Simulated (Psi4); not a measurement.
# C3H3N (SMILES C[C]C#N) at UDSD-PBEP86/6-311+G(d,p) (density fitting for correlation)

Aim: the vertical electron affinity of C3H3N at UDSD-PBEP86/6-311+G** (density fitting for correlation), from 2 runs. 

Program for the calculation: Psi4 1.11.

2 further runs of the same task are left out: 1 that didn't finish, 1 set aside as unsound or not needed.

## 1. The system as given

C3H3N: 7 atoms, total charge 0, spin state triplet. SMILES: `C[C]C#N`. The coordinates come from a GFN2-xTB relaxation.

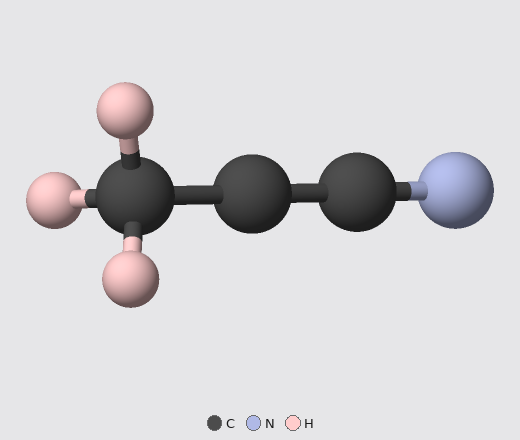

The structure, seen from a chosen angle (carbon dark grey, nitrogen light blue, hydrogen pink).

## 2. A single-point energy at UDSD-PBEP86/6-311+G(d,p) (density fitting for correlation)

c3h3n.xyz

```xyz
7
C3H3N
C     -0.562330     0.772350    -0.223310
C      0.254830    -0.349880     0.099620
C      0.984960    -1.353510     0.391580
N      1.671750    -2.295440     0.663800
H     -1.063000     0.620170    -1.184540
H     -1.328520     0.924090     0.543420
H      0.042320     1.682210    -0.290580
```

run.py

```python
import psi4

psi4.set_memory('1600 MB')
psi4.set_num_threads(1)
psi4.core.set_output_file('c3h3n.out', False)

with open('c3h3n.xyz') as f:
    atoms = ''.join(f.readlines()[2:])
m = psi4.geometry('0 3\n' + atoms + 'symmetry c1')

psi4.set_options({
    'basis': '6-311+G**',
    'reference': 'uks',
    'puream': True,
    'e_convergence': 1e-09,
    'd_convergence': 1e-08,
    'scf_type': 'pk',
    'dft_radial_points': 99,
    'dft_spherical_points': 590,
    'num_frozen_docc': 4,
    'maxiter': 200,
})

E, wfn = psi4.energy('dsd-pbep86', molecule=m, return_wfn=True)
print('E =', round(E, 9))
```

Command:

```console
$ python run.py
```

c3h3n.out:

```text
[...]
  Running in c1 symmetry.
[...]
  Nuclear repulsion =   88.252564444969735
[...]
  Multiplicity = 3
[...]
  Nalpha       = 15
  Nbeta        = 13
[...]
    Number of basis functions: 106
[...]
   @UKS iter   1:  -169.99891985171070   -8.71095e-01   4.49346e-03 ADIIS/DIIS
[...]
   @UKS iter  15:  -170.15650015626525   -1.33298e-11   4.66887e-09 DIIS
[...]
   @S^2 Observed:                2.196042624E+00
[...]
    Orbital Energies [Eh]
    ---------------------
    Alpha Occupied:
       1A    -15.166810     2A    -10.927995     3A    -10.903256
       4A    -10.892724     5A     -1.152087     6A     -1.023017
       7A     -0.888698     8A     -0.631407     9A     -0.589897
      10A     -0.589882    11A     -0.536939    12A     -0.506734
      13A     -0.506731    14A     -0.350687    15A     -0.350684
    Alpha Virtual:
      16A      0.035284    17A      0.062207    18A      0.071989
      19A      0.071997    20A      0.092063    21A      0.123788
      22A      0.123813    23A      0.130677    24A      0.170694
      25A      0.170955    26A      0.173855    27A      0.174023
[...]
  @UKS Final Energy:  -170.15650015626525
   => Energetics <=
    Nuclear Repulsion Energy =             88.2525644449697353
    One-Electron Energy =                -403.0258778421287502
    Two-Electron Energy =                 151.5204371384515980
    DFT Exchange-Correlation Energy =      -6.9036238975578224
    Empirical Dispersion Energy =           0.0000000000000000
    VV10 Nonlocal Energy =                  0.0000000000000000
    Total Energy =                       -170.1565001562652526
[...]
 Multipole Moments:
 ------------------------------------------------------------------------------------
     Multipole            Electronic (a.u.)      Nuclear  (a.u.)        Total (a.u.)
 ------------------------------------------------------------------------------------
 L = 1.  Multiply by 2.5417464519 to convert [e a0] to [Debye]
 Dipole X            :          2.7657795           -3.7527556           -0.9869761
 Dipole Y            :         -3.7990973            5.1540928            1.3549955
 Dipole Z            :          1.0969569           -1.4884305           -0.3914736
 Magnitude           :                                                    1.7214489
[...]
```

The script printed:

```text
E = -170.426678978
```

Wall time 1.9 min (1 thread of AMD EPYC, shared host); peak memory 0.64 GiB.

## 3. The doublet anion at the same level

input.in

```
memory 1600 mb

molecule geom {
  -1 2
  C     -0.562330     0.772350    -0.223310
  C      0.254830    -0.349880     0.099620
  C      0.984960    -1.353510     0.391580
  N      1.671750    -2.295440     0.663800
  H     -1.063000     0.620170    -1.184540
  H     -1.328520     0.924090     0.543420
  H      0.042320     1.682210    -0.290580
  symmetry c1
  no_reorient
  no_com
}

set basis 6-311+G**
set reference uks
set puream true
set e_convergence 1e-09
set d_convergence 1e-08
set scf_type pk
set dft_radial_points 99
set dft_spherical_points 590
set num_frozen_docc 4
set maxiter 200

energy('dsd-pbep86')
print_variables()
```

Command:

```console
$ psi4 -i input.in -o input.out -n 1
```

input.out:

```text
[...]
  Running in c1 symmetry.
[...]
  Nuclear repulsion =   88.252564444969735
[...]
  Multiplicity = 2
[...]
  Nalpha       = 15
  Nbeta        = 14
[...]
    Number of basis functions: 106
[...]
   @UKS iter   1:  -169.88418593698944   -7.56361e-01   6.25919e-03 ADIIS/DIIS
[...]
   @UKS iter  18:  -170.15619386802518   -3.60956e-12   6.09161e-09 DIIS
[...]
   @S^2 Observed:                8.173361680E-01
[...]
    Orbital Energies [Eh]
    ---------------------
    Alpha Occupied:
       1A    -14.865584     2A    -10.703458     3A    -10.653188
       4A    -10.622503     5A     -0.865580     6A     -0.769210
       7A     -0.631740     8A     -0.394795     9A     -0.375761
      10A     -0.365991    11A     -0.261159    12A     -0.245228
      13A     -0.223643    14A     -0.073104    15A     -0.034347
    Alpha Virtual:
      16A      0.165123    17A      0.199697    18A      0.202429
      19A      0.203770    20A      0.221504    21A      0.260633
      22A      0.270102    23A      0.273735    24A      0.317799
      25A      0.322408    26A      0.360681    27A      0.364709
[...]
  @UKS Final Energy:  -170.15619386802518
   => Energetics <=
    Nuclear Repulsion Energy =             88.2525644449697353
    One-Electron Energy =                -409.9708021558321320
    Two-Electron Energy =                 158.5428545466969013
    DFT Exchange-Correlation Energy =      -6.9808107038596701
    Empirical Dispersion Energy =           0.0000000000000000
    VV10 Nonlocal Energy =                  0.0000000000000000
    Total Energy =                       -170.1561938680251842
[...]
 Multipole Moments:
 ------------------------------------------------------------------------------------
     Multipole            Electronic (a.u.)      Nuclear  (a.u.)        Total (a.u.)
 ------------------------------------------------------------------------------------
 L = 1.  Multiply by 2.5417464519 to convert [e a0] to [Debye]
 Dipole X            :        -27.6182955           25.3559861           -2.2623094
 Dipole Y            :         37.9098950          -34.8235896            3.0863054
 Dipole Z            :        -10.9287315           10.0575760           -0.8711555
 Magnitude           :                                                    3.9245683
[...]
```

It took 2.2 min on 1 thread of AMD EPYC, shared host; peak memory 0.64 GiB.

## 4. Outcome

At UDSD-PBEP86/6-311+G** (density fitting for correlation), 4 core orbitals frozen:

| quantity | value |
| --- | --- |
| triplet C3H3N: total energy | -170.42668 Eh |
| triplet C3H3N: HOMO energy (SCF part's orbitals) (highest over α and β) | -9.54 eV |
| triplet C3H3N: LUMO energy (SCF part's orbitals) (lowest over α and β) | 0.11 eV |
| triplet C3H3N: ⟨S²⟩ | 2.196 |
| doublet anion: total energy | -170.45673 Eh |
| doublet anion: HOMO energy (SCF part's orbitals) (highest over α and β) | -0.21 eV |
| doublet anion: LUMO energy (SCF part's orbitals) (lowest over α and β) | 4.49 eV |
| doublet anion: ⟨S²⟩ | 0.817 |
| vertical electron affinity (to the doublet anion) | 0.818 eV |

In words: At fixed nuclei the extra electron is bound by 0.82 eV (78.9 kJ/mol). ⟨S²⟩ (triplet C3H3N) is 2.20 where a pure triplet has 2.00: the reference is spin-contaminated.
